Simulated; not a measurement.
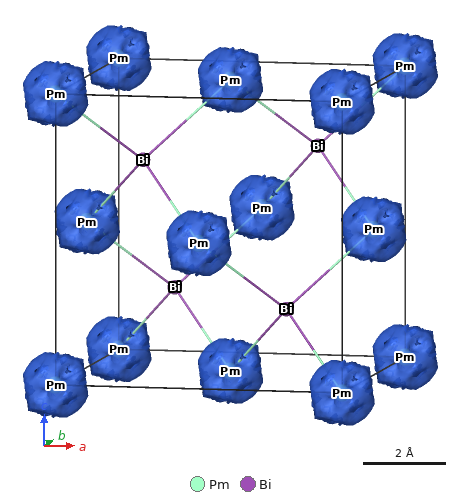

*PmBi. Isosurfaces of the spin density (up minus down) at +0.3 (blue) and −0.3 e/Å³ (red), seen slightly off an axis. Sticks mark near contacts.*

Space group F-43m; started from the zincblende prototype, which need not be the ambient phase; the SCF solution may not be the lowest one; Hubbard U of 6 eV on Pm f only; spin-polarised.

Computed with DFT PBE+U, scalar-relativistic, plane waves, PAW.

The density is the valence pseudo-density of a PAW calculation; it isn't the true density close to the nuclei.

```cif
data_structure
_symmetry_space_group_name_H-M 'P 1'
_symmetry_Int_Tables_number 1
_cell_length_a 7.2412
_cell_length_b 7.2412
_cell_length_c 7.2412
_cell_angle_alpha 90.000
_cell_angle_beta 90.000
_cell_angle_gamma 90.000
_cell_volume 379.70
loop_
_atom_site_label
_atom_site_type_symbol
_atom_site_fract_x
_atom_site_fract_y
_atom_site_fract_z
_atom_site_occupancy
Pm1 Pm 0.50000 0.50000 0.00000 1
Pm2 Pm 0.00000 0.50000 0.50000 1
Pm3 Pm 0.00000 0.00000 0.00000 1
Pm4 Pm 0.50000 0.00000 0.50000 1
Bi1 Bi 0.25000 0.75000 0.25000 1
Bi2 Bi 0.75000 0.75000 0.75000 1
Bi3 Bi 0.75000 0.25000 0.25000 1
Bi4 Bi 0.25000 0.25000 0.75000 1
```

**Describe the spin distribution.**

The largest spin moments sit on Pm: +4.0 μB (×4) in one cell of 8 atoms, with smaller moments on other sites: Bi (up to −0.05 μB): parallel main moments, as the calculation's own cell holds one site of this kind. The cell of the calculation (2 atoms) carries 4.0 μB of net spin moment. Only one sign reaches the isovalue.

Timing: the PBE+U single point behind this (2 atoms in its input) took 2.7 min (wall time) on 2 threads of Arm Neoverse V2, with a peak memory of 1.8 GiB. Command: `dft run input.yaml --threads 2 --pin off --max-ram 2662MiB --backend cpu --events-out ev --progress --plain --runs-dir out`. The host was shared, and the program was a development build.
